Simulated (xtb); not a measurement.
# B3NH5Br (SMILES BN(B)BBr) at GFN0-xTB

Aim: the vertical singlet–triplet gap of B3NH5Br at GFN0-xTB, from 2 runs. 

The calculation is run with xtb 6.7.1.

14 further runs of the same task are left out: 14 set aside as unsound or not needed.

## 1. The structure to begin with

B3NH5Br: 10 atoms, total charge 0, spin state singlet. SMILES: `BN(B)BBr`. The coordinates come from a GFN2-xTB relaxation. This is one conformer, not always the lowest.

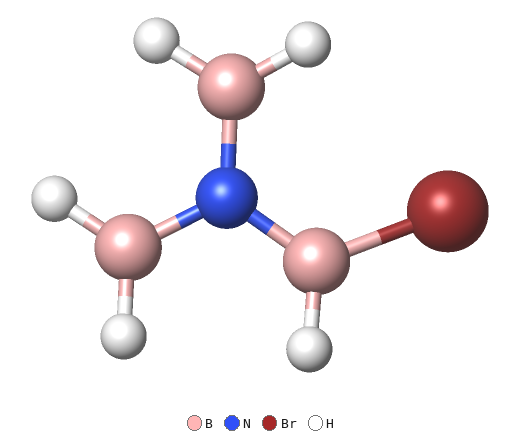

Viewed from a chosen angle; boron pink, nitrogen blue, bromine red, hydrogen white.

## 2. Energy and forces at GFN0-xTB

The input, mol.xyz:

```xyz
10

B     -0.61581000     0.21038000     1.27899000
N      0.01994000    -0.04031000     0.01219000
B      0.64270000    -1.31422000    -0.21802000
B      0.08569000     0.93677000    -1.03377000
Br    -0.99036000     2.45719000    -1.05410000
H     -0.92572000     1.29559000     1.58301000
H     -0.79635000    -0.68398000     2.00670000
H      1.29489000    -1.46523000    -1.17630000
H      0.47882000    -2.17949000     0.54615000
H      0.80621000     0.78330000    -1.94485000
```

Started as:

```sh
xtb mol.xyz --json --grad --gfn0 | tee run.log
```

Output:

```text
* xtb version 6.7.1
[...]
[WARNING] Please study the warnings concerning your input carefully
-1- prog_main_parseArguments: The use of '--gfn0' is discouraged, please use '--gfn 0' next time
########################################################################
[...]
          :  # basis functions                  36          :
[...]
          :  # electrons                        26          :
[...]
 Zeroth order Hamiltonian       ...        0 min,  0.000 sec ( 11.444%)
[...]
         ::                     SUMMARY                     ::
         :::::::::::::::::::::::::::::::::::::::::::::::::::::
         :: total energy             -13.503240107406 Eh    ::
         :: gradient norm              0.027259458427 Eh/a0 ::
         :: HOMO-LUMO gap              4.484567868244 eV    ::
         ::.................................................::
         :: H0 energy                -13.567894550223 Eh    ::
         :: repulsion energy           0.142450408594 Eh    ::
         :: electrostat energy        -0.044405989894 Eh    ::
         :: -> Gsolv                   0.000000000000 Eh    ::
         ::    -> Gsasa                0.000000000000 Eh    ::
         ::    -> Gshift               0.000000000000 Eh    ::
         :: dispersion energy         -0.002569817609 Eh    ::
         :: short-range corr.         -0.030820158274 Eh    ::
         :: add. restraining           0.000000000000 Eh    ::
         :: total charge              -0.000000000000 e     ::
         :::::::::::::::::::::::::::::::::::::::::::::::::::::
[...]
        13        2.0000           -0.4189432             -11.4000 (HOMO)
        14                         -0.2541383              -6.9155 (LUMO)
[...]
     #   Z          covCN         q      C6AA      α(0)
     1   5 B        2.741    -0.011    36.958     9.922
     2   7 N        2.549    -0.401    28.512     7.993
     3   5 B        2.750    -0.023    37.322     9.967
     4   5 B        2.653     0.104    34.018     9.561
     5  35 Br       0.882    -0.232   186.932    22.059
     6   1 H        0.939     0.138     1.475     1.899
     7   1 H        0.940     0.104     1.751     2.069
     8   1 H        0.939     0.104     1.751     2.069
     9   1 H        0.940     0.105     1.740     2.062
    10   1 H        0.939     0.113     1.669     2.020
[...]
     #   Z sym  total        # sym  WBO       # sym  WBO       # sym  WBO
 ---------------------------------------------------------------------------
     1   5 B    2.879 --     2 N    1.014     7 H    0.898     6 H    0.891
     2   7 N    3.037 --     3 B    1.018     1 B    1.014     4 B    0.987
     3   5 B    2.885 --     2 N    1.018     9 H    0.897     8 H    0.896
     4   5 B    2.937 --     5 Br   1.008     2 N    0.987    10 H    0.882
     5  35 Br   1.096 --     4 B    1.008
     6   1 H    0.901 --     1 B    0.891
     7   1 H    0.896 --     1 B    0.898
     8   1 H    0.893 --     3 B    0.896
     9   1 H    0.895 --     3 B    0.897
    10   1 H    0.905 --     4 B    0.882
 ---------------------------------------------------------------------------
[...]
          | TOTAL ENERGY              -13.503240107406 Eh   |
          | GRADIENT NORM               0.027259458427 Eh/α |
          | HOMO-LUMO GAP               4.484567868244 eV   |
           -------------------------------------------------
[...]
```

Standard error:

```text
normal termination of xtb
```

Run time: 0.025 s. Hardware: 1 thread of Intel Xeon 6975P-C (Granite Rapids), shared host.

## 3. The triplet, same level

The input, .CHRG:

```
0
```

The input, .UHF:

```
2
```

The input, input.xyz:

```xyz
10

B     -0.61581     0.21038     1.27899
N      0.01994    -0.04031     0.01219
B      0.64270    -1.31422    -0.21802
B      0.08569     0.93677    -1.03377
Br    -0.99036     2.45719    -1.05410
H     -0.92572     1.29559     1.58301
H     -0.79635    -0.68398     2.00670
H      1.29489    -1.46523    -1.17630
H      0.47882    -2.17949     0.54615
H      0.80621     0.78330    -1.94485
```

Started as:

```sh
xtb --grad --gfn0 -P 1 -- input.xyz | tee run.log
```

Output:

```text
* xtb version 6.7.1
[...]
[WARNING] Please study the warnings concerning your input carefully
-1- prog_main_parseArguments: The use of '--gfn0' is discouraged, please use '--gfn 0' next time
########################################################################
[...]
          :  # basis functions                  36          :
[...]
          :  # electrons                        26          :
[...]
 Zeroth order Hamiltonian       ...        0 min,  0.000 sec ( 11.238%)
[...]
         ::                     SUMMARY                     ::
         :::::::::::::::::::::::::::::::::::::::::::::::::::::
         :: total energy             -13.338745229220 Eh    ::
         :: gradient norm              0.027363419786 Eh/a0 ::
         :: HOMO-LUMO gap              0.091250797672 eV    ::
         ::.................................................::
         :: H0 energy                -13.403399672037 Eh    ::
         :: repulsion energy           0.142450408594 Eh    ::
         :: electrostat energy        -0.044405989894 Eh    ::
         :: -> Gsolv                   0.000000000000 Eh    ::
         ::    -> Gsasa                0.000000000000 Eh    ::
         ::    -> Gshift               0.000000000000 Eh    ::
         :: dispersion energy         -0.002569817609 Eh    ::
         :: short-range corr.         -0.030820158274 Eh    ::
         :: add. restraining           0.000000000000 Eh    ::
         :: total charge              -0.000000000000 e     ::
         :::::::::::::::::::::::::::::::::::::::::::::::::::::
[...]
        14        0.8538           -0.2541383              -6.9155 (HOMO)
        15        0.1462           -0.2507849              -6.8242 (LUMO)
[...]
     #   Z          covCN         q      C6AA      α(0)
     1   5 B        2.741    -0.011    36.958     9.922
     2   7 N        2.549    -0.401    28.512     7.993
     3   5 B        2.750    -0.023    37.322     9.967
     4   5 B        2.653     0.104    34.018     9.561
     5  35 Br       0.882    -0.232   186.932    22.059
     6   1 H        0.939     0.138     1.475     1.899
     7   1 H        0.940     0.104     1.751     2.069
     8   1 H        0.939     0.104     1.751     2.069
     9   1 H        0.940     0.105     1.740     2.062
    10   1 H        0.939     0.113     1.669     2.020
[...]
     #   Z sym  total        # sym  WBO       # sym  WBO       # sym  WBO
 ---------------------------------------------------------------------------
     1   5 B    3.043 --     2 N    1.005     7 H    0.898     6 H    0.885
                             3 B    0.118
     2   7 N    3.049 --     3 B    1.018     1 B    1.005     4 B    0.989
     3   5 B    3.001 --     2 N    1.018     8 H    0.896     9 H    0.896
                             1 B    0.118
     4   5 B    3.001 --     5 Br   0.998     2 N    0.989    10 H    0.861
     5  35 Br   1.176 --     4 B    0.998
     6   1 H    0.900 --     1 B    0.885
     7   1 H    0.896 --     1 B    0.898
     8   1 H    0.893 --     3 B    0.896
     9   1 H    0.895 --     3 B    0.896
    10   1 H    0.919 --     4 B    0.861
 ---------------------------------------------------------------------------
[...]
          | TOTAL ENERGY              -13.338745229220 Eh   |
          | GRADIENT NORM               0.027363419786 Eh/α |
          | HOMO-LUMO GAP               0.091250797672 eV   |
           -------------------------------------------------
[...]
```

Standard error:

```text
normal termination of xtb
```

It took 0.025 s on 1 thread of Intel Xeon 6975P-C (Granite Rapids), shared host.

## 4. Results

At GFN0-xTB:

```
                                        quantity         value
                           singlet: total energy  -13.50324 Eh
                          singlet: dipole moment        1.71 D
                            singlet: HOMO energy     -11.40 eV
                            singlet: LUMO energy      -6.92 eV
                          singlet: HOMO–LUMO gap       4.48 eV
                      singlet: dispersion energy  -6.75 kJ/mol
               singlet: largest force on an atom    0.991 eV/Å
         singlet: mean polarisability (D4 model)    69.6 bohr³
                           triplet: total energy  -13.33875 Eh
                          triplet: dipole moment       11.97 D
            triplet: HOMO energy (partly filled)      -6.92 eV
                            triplet: LUMO energy      -6.82 eV
                      triplet: dispersion energy  -6.75 kJ/mol
               triplet: largest force on an atom    0.643 eV/Å
         triplet: mean polarisability (D4 model)    69.6 bohr³
vertical energy of the triplet above the singlet      4.476 eV
```

What this shows: The method runs without spin polarisation, so open shells lack the exchange term that lowers high spin: such gaps come out too high and can have the wrong sign. The largest force (singlet) is 0.99 eV/Å: the shape isn't a stationary point for this species at this level. At this shape the triplet lies 4.48 eV (103 kcal/mol) above the singlet.
